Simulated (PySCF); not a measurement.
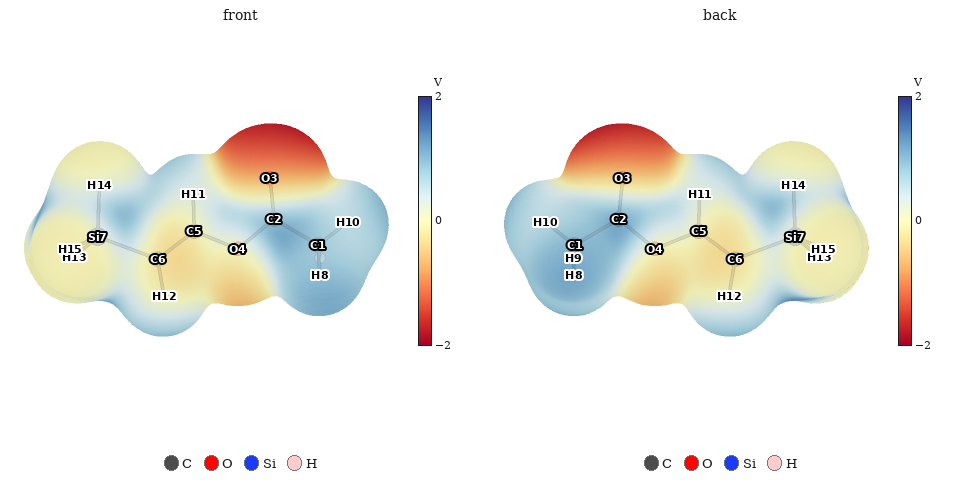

*C$_{4}$H$_{8}$O$_{2}$Si (SMILES CC(=O)O/C=C/[SiH3]). The molecular electrostatic potential painted on the density surface at 0.002 e/bohr³, seen from the front and from behind; red is negative and blue positive.*

Geometry: PBE0-D3(BJ)/def2-SVP.

These are results of WP04/pcSseg-1, SCF density, in a chloroform solvent model, non-relativistic (PySCF 2.14.0), not measurements.

```xyz
15

C    -3.1869    0.0787   -0.0949
C    -1.9153   -0.6904    0.0724
O    -1.8148   -1.8297    0.4255
O    -0.8465    0.0875   -0.2585
C     0.4039   -0.4572   -0.1995
C     1.4811    0.2677   -0.5158
Si    3.2035   -0.4335   -0.4573
H    -3.0976    1.0751    0.3593
H    -3.3786    0.2244   -1.1698
H    -4.0162   -0.4816    0.3513
H     0.4177   -1.5039    0.1203
H     1.3118    1.3078   -0.8203
H     4.0715    0.3558    0.4701
H     3.1356   -1.8484    0.0178
H     3.8427   -0.4004   -1.8095
```

> Which sites attract a positive test charge, and which a negative one?

A positive charge is drawn to the negative regions and a negative charge to the positive ones. The most negative region (about −1.8 V) lies over O3, the most positive (about +1.3 V) over C2, Si7 and H9. O3 is a likely acceptor of a hydrogen bond.

> How polar is the molecule by this calculation?

Its dipole moment is 2.48 D.

The WP04/pcSseg-1 NMR shielding run behind this (15 atoms in its input) needed 28 s (wall time) on one thread of Arm Neoverse V1, with a peak memory of 1 GiB. The host was shared, so the time is rough.
